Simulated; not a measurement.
# SiC (model cell, started as layered BN type): following an unstable mode, part 2 of 3

Wanted: the energy along a soft mode of SiC (model cell, started as layered BN type) and the structure at the end.

DFT PBEsol, scalar-relativistic, plane waves, PAW.

So far, highest frequency on the path or at a solved wavevector (cm⁻¹): step 2 (the dispersion) 973. Also lowest frequency on the path (cm⁻¹): step 2 -593.

The structure was built from a prototype and need not be the compound's stable phase.

### 6. Relaxing from the distorted cell

Starting from the lowest point found, all atoms and the cell are let go, so that strain and other modes of the same symmetry can join in.

File input.yaml:

```yaml
crystal:
  lattice:
    - [3.1677838643, 0.0, 0.0]
    - [-1.5838919322, 2.7433813001, 0.0]
    - [0.0, 0.0, 4.6859849543]
  atoms:
    - { symbol: Si, position: [0.3333333333, 0.6666666667, 0.2207952275] }
    - { symbol: Si, position: [0.6666666667, 0.3333333333, 0.7207952275] }
    - { symbol: C, position: [0.6666666667, 0.3333333333, 0.3182887383] }
    - { symbol: C, position: [0.3333333333, 0.6666666667, 0.8182887383] }
kpoints:
  mp_grid: { grid: [15, 15, 8] }
hamiltonian:
  xc: pbesol
scf:
  occupations: { method: methfessel_paxton, width: 0.15 }
output:
  forces: true
  stress: true
  eigenvalues: true
relax:
  adjacent_minimum: "off"
  f_tol: 0.002
  max_steps: 120
  cell: { stress_tol: 0.03 }
```

Started as:

```console
> dft run input.yaml --threads 4 --pin off --max-ram 7168MiB --backend cpu --events-out ev --progress --plain --runs-dir out
```

Numbers of over 12 decimals in the logs are rounded to 6 here.

What it wrote:

```text
[...]
Crystal: 4 atoms, lattice volume = 40.723 Å³
Basis set: ecut = 420 eV, 795 PW (Γ), exchange–correlation on 48×48×64 points (8 copies of the dense FFT grid, shifted against one another)
Bands: 12, of which v1, the nominal top of the filled ones, is band 8 counted from 1 (7 counted from 0)
Symmetry: 12 space group operations
[...]
k-points: 135 of 1800 (time reversal used)
[...]
SCF iter   1: F=—  HF=-1736.930070 eV  |F-HF|=—  |Δ(HF+E_count)|=         —  Δρ=6.51e-3  dr2=2.07e-2  ethr=1.77e-3  ⟨swp⟩=5.1  Hψ=10511  notcnv=0
[...]
SCF iter   6: F=-1736.924348 eV  HF=-1736.924348 eV  |F-HF|=1.73e-10  |Δ(HF+E_count)|=   6.52e-9  S|Δr|=    0.00e0  Δρ=2.10e-6  dr2=1.19e-9  ethr=1.54e-10  ⟨swp⟩=2.0  Hψ=5623  notcnv=0
SCF 1 converged in 6 iterations: F = -1736.924348 eV  dr2 = 1.19e-9
[...]
relax step   1: F+E_penalty+E_count = -1736.92434829 eV  Δ(F+E_penalty+E_count) = +0.000e0 eV  max|allowed force component| = 8.446e-1 eV/Å  Δτ_max = 0.0000 Å  P = +1.975 GPa  Ω = 40.723 Å³  (6 SCF iters, dr2 threshold 1.00e-7 eV, accepted)
Crystal: 4 atoms, lattice volume = 41.257 Å³
Basis set: ecut = 420 eV, 809 PW (Γ), exchange–correlation on 48×48×64 points (8 copies of the dense FFT grid, shifted against one another)
[...]
SCF iter   5: F=-1737.329644 eV  HF=-1737.329644 eV  |F-HF|=3.55e-8  |Δ(HF+E_count)|=   4.97e-6  S|Δr|=    0.00e0  Δρ=2.72e-5  dr2=1.15e-7  ethr=2.50e-9  ⟨swp⟩=4.3  Hψ=9075  notcnv=0
SCF 2 converged in 5 iterations: F = -1737.329644 eV  dr2 = 1.15e-7
[...]
relax step   2: F+E_penalty+E_count = -1737.32964372 eV  Δ(F+E_penalty+E_count) = -4.053e-1 eV  max|allowed force component| = 3.992e-1 eV/Å  Δτ_max = 0.0405 Å  P = +0.229 GPa  Ω = 41.257 Å³  energy of the carried Pulay correction = -9.725e-4 eV  (5 SCF iters, dr2 threshold 4.00e-7 eV, accepted)
Crystal: 4 atoms, lattice volume = 41.445 Å³
Basis set: ecut = 420 eV, 785 PW (Γ), exchange–correlation on 48×48×64 points (8 copies of the dense FFT grid, shifted against one another)
[...]
SCF iter   5: F=-1737.391898 eV  HF=-1737.391898 eV  |F-HF|=6.09e-8  |Δ(HF+E_count)|=   2.37e-6  S|Δr|=    0.00e0  Δρ=3.37e-5  dr2=1.51e-7  ethr=2.50e-9  ⟨swp⟩=3.6  Hψ=7949  notcnv=0
SCF 3 converged in 5 iterations: F = -1737.391898 eV  dr2 = 1.51e-7
relax step   3: F+E_penalty+E_count = -1737.39189766 eV  Δ(F+E_penalty+E_count) = -6.225e-2 eV  max|allowed force component| = 2.521e-1 eV/Å  Δτ_max = 0.0303 Å  P = -0.659 GPa  Ω = 41.445 Å³  energy of the carried Pulay correction = -1.311e-3 eV  (5 SCF iters, dr2 threshold 4.00e-7 eV, accepted)
[...]
relax step   4: F+E_penalty+E_count = -1737.39778691 eV  Δ(F+E_penalty+E_count) = -5.889e-3 eV  max|allowed force component| = 1.147e-1 eV/Å  Δτ_max = 0.0111 Å  P = +0.643 GPa  Ω = 41.214 Å³  energy of the carried Pulay correction = -8.941e-4 eV  (5 SCF iters, dr2 threshold 4.00e-7 eV, accepted)
[...]
relax step   5: F+E_penalty+E_count = -1737.39862320 eV  Δ(F+E_penalty+E_count) = -8.363e-4 eV  max|allowed force component| = 3.314e-4 eV/Å  Δτ_max = 0.0026 Å  P = +0.009 GPa  Ω = 41.326 Å³  energy of the carried Pulay correction = -1.097e-3 eV  (4 SCF iters, dr2 threshold 4.00e-7 eV, accepted)
[...]
relax step   6: F+E_penalty+E_count = -1737.40448575 eV  Δ(F+E_penalty+E_count) = -5.863e-3 eV  max|allowed force component| = 3.661e-3 eV/Å  Δτ_max = 0.0000 Å  P = +0.180 GPa  Ω = 41.326 Å³  stress off target by 5.86e-1 GPa  SCF on the basis re-selected at this cell (its energy is not comparable with the rows above)  (5 SCF iters)
[...]
relax step   7: F+E_penalty+E_count = -1737.40450863 eV  Δ(F+E_penalty+E_count) = -2.289e-5 eV  max|allowed force component| = 1.094e-3 eV/Å  Δτ_max = 0.0002 Å  P = +0.020 GPa  Ω = 41.357 Å³  energy of the carried Pulay correction = -5.627e-5 eV  (3 SCF iters, dr2 threshold 4.00e-7 eV, accepted)
[...]
SCF iter   5: F=-1737.404573 eV  HF=-1737.404573 eV  |F-HF|=5.46e-12  |Δ(HF+E_count)|=  3.75e-11  S|Δr|=    0.00e0  Δρ=2.04e-7  dr2=1.21e-11  ethr=1.00e-12  ⟨swp⟩=4.3  Hψ=7929  notcnv=0
SCF 8 converged in 5 iterations: F = -1737.404573 eV  dr2 = 1.21e-11
relax step   8: F+E_penalty+E_count = -1737.40457260 eV  Δ(F+E_penalty+E_count) = -6.397e-5 eV  max|allowed force component| = 9.703e-4 eV/Å  Δτ_max = 0.0000 Å  P = +0.020 GPa  Ω = 41.357 Å³  stress off target by 2.96e-2 GPa  SCF on the basis re-selected at this cell (its energy is not comparable with the rows above)  (5 SCF iters)
[...]
SCF converged after 5 iterations
[...]
Free energy (F): -1737.404573 eV
[...]
Internal energy: -1737.404573 eV  (E = F + TS)
E sigma→0 (E₀):  -1737.404573 eV
Fermi energy:    10.635241 eV
[...]
--- Forces (eV/Å), atoms counted from 1 ---
  atom   1  Si     0.00000000    -0.00000000     0.00096938
  atom   2  Si     0.00000000     0.00000000     0.00096938
  atom   3  C     -0.00000000     0.00000000    -0.00097126
  atom   4  C      0.00000000    -0.00000000    -0.00097126
  max |Σ_I F_I| component: 3.78e-6 eV/Å
--- Stress (GPa, compression-positive) ---
        0.014971       0.000000       0.000000
        0.000000       0.014971      -0.000000
        0.000000      -0.000000       0.029576
  P = ⅓ Tr σ = 0.0198 GPa (0.198 kbar)
--- Band table (eV; the first three rows and the last of 135) ---
  k-point 0: bands = [... 4 lower, 8.2503, 9.4608, 9.5729, 9.5729, 14.3072, 15.7109, 16.1693, 16.1693]
  k-point 1: bands = [... 4 lower, 8.2934, 9.0260, 9.5137, 9.5137, 14.3778, 16.0315, 16.1923, 16.1923]
  k-point 2: bands = [... 4 lower, 8.4188, 8.4188, 9.3502, 9.3502, 14.5879, 16.2878, 16.2878, 16.5162]
  k-point 134: bands = [... 4 lower, 3.8673, 3.8673, 7.8294, 7.8294, 14.5650, 14.5650, 15.4716, 15.4716]
--- Relaxed structure (6 steps of the walk, 6 accepted, 2 SCFs on fresh bases) ---
  F+E_penalty+E_count = -1737.40457260 eV   max|allowed force component| = 9.703e-4 eV/Å   (the final SCF, on the basis selected at the relaxed cell)
  cell:  # Å, volume = 41.3566 Å³
    - [3.075868, 2.8029991808148538e-11, 0]
    - [-1.537934, 2.663779, 0]
    - [0, 0, 5.047531]
  atoms:
    - { symbol: Si, position: [0.333333, 0.666667, 0.207446] }
    - { symbol: Si, position: [0.666667, 0.333333, 0.707446] }
    - { symbol: C, position: [0.666667, 0.333333, 0.331638] }
    - { symbol: C, position: [0.333333, 0.666667, 0.831638] }
```

Wall time 5 s (4 threads of AMD EPYC 9R45 (Zen 5), shared host); peak memory 0.48 GiB; 18 s of CPU time.

Relaxation path:

| step | energy less that of the first step (eV) | largest force component (eV/Å) | pressure (GPa) | volume (Å³) |
| --- | --- | --- | --- | --- |
| 1 | 0.0000 | 0.8446 | 1.97 | 40.72 |
| 2 | -0.4053 | 0.3992 | 0.23 | 41.26 |
| 3 | -0.4676 | 0.2521 | -0.66 | 41.44 |
| 4 | -0.4734 | 0.1147 | 0.64 | 41.21 |
| 5 | -0.4743 | 0.0003 | 0.01 | 41.33 |
| 6* | -0.4801 | 0.0037 | 0.18 | 41.33 |
| 7 | -0.4802 | 0.0011 | 0.02 | 41.36 |
| 8* | -0.4802 | 0.0010 | 0.02 | 41.36 |

Relaxation steps marked * repeat the geometry before them on a plane-wave basis chosen anew for their cell, so energy and pressure can jump there.

Forces are held to the 12 operations that the run works with; a distortion that breaks them can't arise in this run.

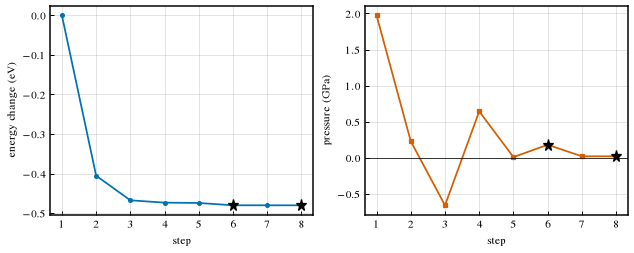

Energy and pressure along the relaxation. Stars mark steps on a basis chosen anew.

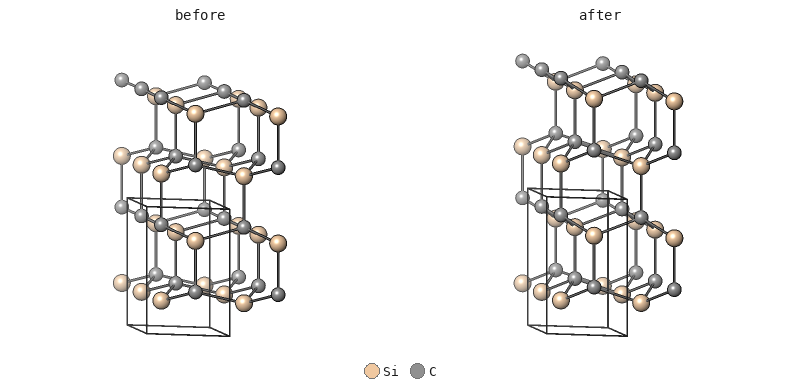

Before and after, at one scale.

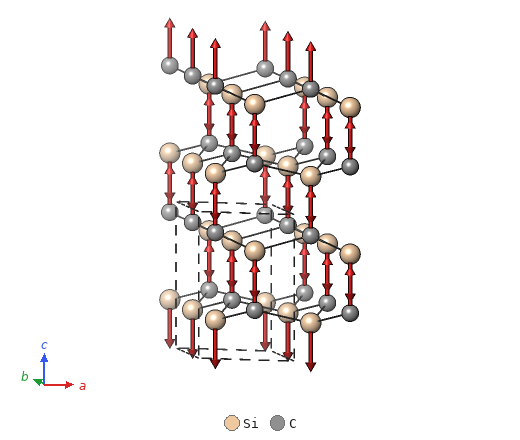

Displacements in the relaxation, exaggerated, measured against the changing cell; the longest in the cell stands for 0.07 Å. 2×3×2 cells are drawn.

```csv
"conventional cell, symmetrised",before,after,change
a (Å),3.168,3.076,-2.9 %
b (Å),3.168,3.076,-2.9 %
c (Å),4.686,5.048,+7.7 %
volume (Å³/atom),10.18,10.34,+1.6 %
```

The atoms that moved most (Å, as changes of fractional coordinates times the final cell):

| atom | dx | dy | dz | length |
| --- | --- | --- | --- | --- |
| C3 | 0.000 | 0.000 | 0.067 | 0.067 |
| Si2 | 0.000 | 0.000 | -0.067 | 0.067 |
| Si1 | 0.000 | 0.000 | -0.067 | 0.067 |
| C4 | 0.000 | 0.000 | 0.067 | 0.067 |

Final coordinates:

```xyz
4
Lattice="3.0759 0.0000 0.0000 -1.5379 2.6638 0.0000 0.0000 0.0000 5.0475" Properties=species:S:1:pos:R:3 pbc="T T T"
Si    0.0000    1.7759    1.0471
Si    1.5379    0.8879    3.5709
C     1.5379    0.8879    1.6740
C     0.0000    1.7759    4.1977
```

Numbers from this step:

| Property | Result |
| --- | --- |
| pressure | 0.01984 GPa |
| gap on the k-mesh | 2.124 eV |
| volume per atom | 10.34 Å³ |

The distorted start has space group P6_3mc; the relaxation ends in P6_3mc.

### 7. The new phase in its own primitive cell

The relaxed structure is symmetrised, reduced to its primitive cell and relaxed tightly, as its phonons need.

File input.yaml:

```yaml
crystal:
  lattice:
    - [3.0758675835, 0.0, 0.0]
    - [-1.5379337918, 2.663779466, 0.0]
    - [0.0, 0.0, 5.0475309131]
  atoms:
    - { symbol: Si, position: [0.3333333333, 0.6666666667, 0.2074461934] }
    - { symbol: Si, position: [0.6666666667, 0.3333333333, 0.7074461934] }
    - { symbol: C, position: [0.6666666667, 0.3333333333, 0.3316377724] }
    - { symbol: C, position: [0.3333333333, 0.6666666667, 0.8316377724] }
kpoints:
  mp_grid: { grid: [9, 9, 6] }
hamiltonian:
  xc: pbesol
scf:
  occupations: { method: fixed }
output:
  forces: true
  stress: true
  eigenvalues: true
relax:
  adjacent_minimum: "off"
  f_tol: 0.001
  max_steps: 60
  cell: { stress_tol: 0.01 }
```

What it wrote:

```text
[...]
Crystal: 4 atoms, lattice volume = 41.357 Å³
Basis set: ecut = 420 eV, 785 PW (Γ), exchange–correlation on 48×48×72 points (8 copies of the dense FFT grid, shifted against one another)
Bands: 12, of which v1, the nominal top of the filled ones, is band 8 counted from 1 (7 counted from 0)
Symmetry: 12 space group operations
[...]
k-points: 48 of 486 (time reversal used)
[...]
--- Relaxed structure (3 steps of the walk, 3 accepted, 1 SCFs on fresh bases) ---
[...]
cell:  # Å, volume = 41.3603 Å³
    - [3.075951, 2.8868306389326667e-11, 0]
    - [-1.537976, 2.663852, 0]
    - [0, 0.0, 5.047703]
  atoms:
    - { symbol: Si, position: [0.333333, 0.666667, 0.207453] }
    - { symbol: Si, position: [0.666667, 0.333333, 0.707453] }
    - { symbol: C, position: [0.666667, 0.333333, 0.331631] }
    - { symbol: C, position: [0.333333, 0.666667, 0.831631] }
[key lines of the parts left out:]
SCF converged after 6 iterations
Free energy (F): -1737.404119 eV
Fermi energy:    9.571834 eV
P = ⅓ Tr σ = -0.0013 GPa (-0.013 kbar)
```

It took 1.1 s on 4 threads; peak memory 0.41 GiB; 3.5 s of CPU time.

Little changed from the start: no atom moved by 0.005 Å and no cell edge by 0.1 %.

Numbers from this step:

- pressure: -0.001289 GPa
- direct gap on mesh: 3.893 eV

The largest force component left is 0.11 meV/Å and the pressure is -0.001 GPa, within the tolerances set. The cell now holds 10.34 Å³/atom.

(Part 2 of 3 ends here.)

[Logs are printed without paths, hosts, clocks, repeated set-up lines and the standing remarks that a program may print on its own settings, such as how far it seeks lower states.]

[Hosts, paths, dates, database ids (printed as entryN), source tags and the programs' standing remarks are cut or masked in the printed files.]
